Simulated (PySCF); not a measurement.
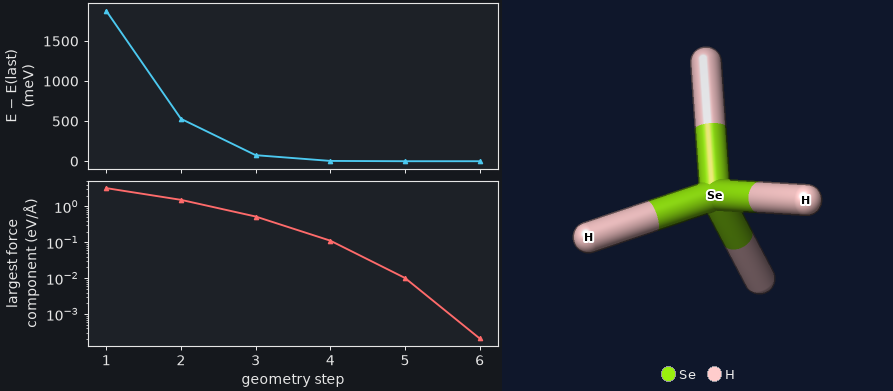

Beside the plot: the molecule at the start.

History of a geometry optimisation. The start has point group Td, which is kept. A held symmetry can leave a saddle point.

The run: SeH4 molecule, by RKS-based PBE0, Se def2-TZVP, H def2-TZVP; non-relativistic Hamiltonian; density fitting (PySCF 2.14.0).

### How did it end, and what did it gain?

The optimisation met its thresholds at geometry 6, counting the start as the first. The energy fell by about 1900 meV from the first step to the last. The largest force component goes from about 3.2 eV/Å at the start to 2.1 × 10⁻⁴ eV/Å at the end.

The PySCF run behind this (5 atoms in its input) took 3.1 s (wall time) on 4 threads (processor not recorded).
